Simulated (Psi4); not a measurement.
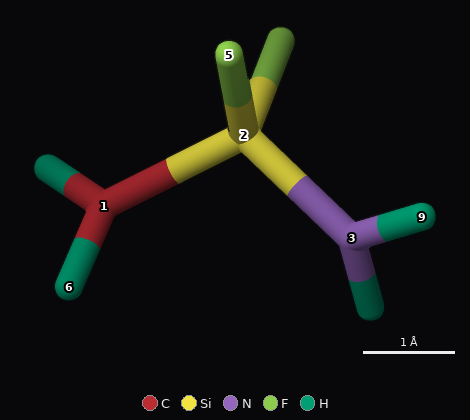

Figure 1. The input geometry (stick view, seen at a tilt; atoms are numbered from 1 in the order of the input). Bond lengths as drawn: C–H 1.08 Å, C–Si 1.82 Å, F–Si 1.59 Å, H–N 1.01 Å and N–Si 1.69 Å.

Run report: CH$_{4}$F$_{2}$NSi, single-point calculation

The run: single-point calculation of CH$_{4}$F$_{2}$NSi, multiplicity 2, SMILES [CH2][Si](N)(F)F. Method and program: B2PLYP/cc-pVTZ, UKS (Psi4 1.11).

The geometry comes from this level: PBE0-D4/def2-TZVP.

Input (job.inp)
```
memory 1600 mb

molecule {
  0 2
  C     -0.763100     1.160900    -0.667300
  Si     0.513100    -0.062600    -0.222300
  N      0.040900    -1.027100     1.079700
  F      0.867500    -0.865400    -1.552600
  F      1.891100     0.605000     0.209000
  H     -1.341000     1.694200     0.079700
  H     -0.975600     1.430100    -1.696400
  H     -0.863600    -1.465700     1.112900
  H      0.719500    -1.515700     1.640200
  symmetry c1
}

set {
  basis cc-pVTZ
  reference uks
  puream true
  scf_type df
  dft_radial_points 99
  dft_spherical_points 590
  num_frozen_docc 9
  df_basis_scf cc-pvdz-jkfit
  maxiter 100
}

energy('b2plyp')
```

Hardware: 1 thread of Intel Xeon @ 2.60GHz (Ice Lake), 24 GiB of memory available, shared host.

Command:
```bash
psi4 -n 1 job.inp job.out
```

Output
```
Psi4 1.11 release

   => Loading Basis Set <=

    Name: CC-PVTZ
    Role: ORBITAL
    Keyword: BASIS

         ---------------------------------------------------------
                                   SCF
                              UKS Reference
                        1 Threads,   1525 MiB Core
         ---------------------------------------------------------

  ==> Geometry <==

    Molecular point group: c1
    Full point group: C1

    Geometry (in Angstrom), charge = 0, multiplicity = 2:

       Center              X                  Y                   Z               Mass
    ------------   -----------------  -----------------  -----------------  -----------------
         C           -1.343254409704     1.233875909190    -0.422646557448    12.000000000000
         SI          -0.067054409704     0.010375909190     0.022353442552    27.976926534650
         N           -0.539254409704    -0.954124090810     1.324353442552    14.003074004430
         F            0.287345590296    -0.792424090810    -1.307946557448    18.998403162730
         F            1.310945590296     0.677975909190     0.453653442552    18.998403162730
         H           -1.921154409704     1.767175909190     0.324353442552     1.007825032230
         H           -1.555754409704     1.503075909190    -1.451746557448     1.007825032230
         H           -1.443754409704    -1.392724090810     1.357553442552     1.007825032230
         H            0.139345590296    -1.442724090810     1.884853442552     1.007825032230

  Running in c1 symmetry.

  Rotational constants: A =      0.13333  B =      0.12779  C =      0.11850 [cm^-1]
  Rotational constants: A =   3997.01832  B =   3831.18669  C =   3552.57290 [MHz]
  Nuclear repulsion =  250.669711442249650

  Charge       = 0
  Multiplicity = 2
  Electrons    = 49
  Nalpha       = 25
  Nbeta        = 24

  ==> Algorithm <==

  SCF Algorithm Type is DF.
  DIIS enabled.
  MOM disabled.
  Fractional occupation disabled.
  Guess Type is SAD.
  Energy threshold   = 1.00e-06
  Density threshold  = 1.00e-06
  Integral threshold = 1.00e-12

  ==> Primary Basis <==

  Basis Set: CC-PVTZ
    Blend: CC-PVTZ
    Number of shells: 76
    Number of basis functions: 210
    Number of Cartesian functions: 239
    Spherical Harmonics?: true
    Max angular momentum: 3

  ==> DFT Potential <==

   => LibXC <=

    Version 7.1.2

   => Composite Functional: B2PLYP <=

    B2PLYP Double Hybrid Exchange-Correlation Functional

    Deriv               =              1
    GGA                 =           TRUE
    Meta                =          FALSE

    Exchange Hybrid     =           TRUE
    MP2 Hybrid          =           TRUE

   => Exchange Functionals <=

    0.4700     XC_GGA_X_B88

   => Exact (HF) Exchange <=

    0.5300               HF

   => Correlation Functionals <=

    0.7300     XC_GGA_C_LYP

   => MP2 Correlation <=

    0.2700       MP2

   => LibXC Density Thresholds  <==

    XC_GGA_C_LYP:  1.00E-14
    XC_GGA_X_B88:  1.00E-15

   => Molecular Quadrature <=

    Radial Scheme          =       TREUTLER
    Pruning Scheme         =           NONE
    Nuclear Scheme         =       TREUTLER

    Blocking Scheme        =         OCTREE
    BS radius alpha        =              1
    Pruning alpha          =              1
    Radial Points          =             99
    Spherical Points       =            590
    Total Points           =         500470
    Total Blocks           =           3582
    Max Points             =            256
    Max Functions          =            210
    Weights Tolerance      =       1.00E-15

   => Loading Basis Set <=

    Name: CC-PVDZ-JKFIT
    Role: JKFIT
    Keyword: DF_BASIS_SCF

  ==> Integral Setup <==

  DFHelper Memory: AOs need 0.162 GiB; user supplied 0.162 GiB.
  SCF_SUBTYPE=INCORE selected. In-core MEM_DF algorithm will be used.
  Using in-core AOs.

RuntimeError:
Fatal Error: DFHelper: not enough memory for (p shell) AO blocking! required memory: 0.162216 [GiB].

Printing out the relevant lines from the Psithon --> Python processed input file:
    core.set_global_option("DFT_RADIAL_POINTS", 99)
    core.set_global_option("DFT_SPHERICAL_POINTS", 590)
    core.set_global_option("NUM_FROZEN_DOCC", 9)
    core.set_global_option("DF_BASIS_SCF", "cc-pvdz-jkfit")
    core.set_global_option("MAXITER", 100)
--> energy('b2plyp')

!----------------------------------------------------------------------------------!
!                                                                                  !
! Fatal Error: DFHelper: not enough memory for (p shell) AO blocking! required     !
!     memory: 0.162216 [GiB].                                                      !
!                                                                                  !
!----------------------------------------------------------------------------------!

    Psi4 run time: 0:00:01.52
```

Outcome

| quantity | value |
| --- | --- |
| outcome | refused by the program |

The program refused the input: “Fatal Error: DFHelper: not enough memory for (p shell) AO blocking! required memory: 0.162216 [GiB].”

Time and hardware: the Psi4 run behind this (9 atoms in its input) lasted 2.8 s of wall time on one thread of Intel Xeon at 2.6 GHz (Ice Lake). The machine was shared, so the time is rough.
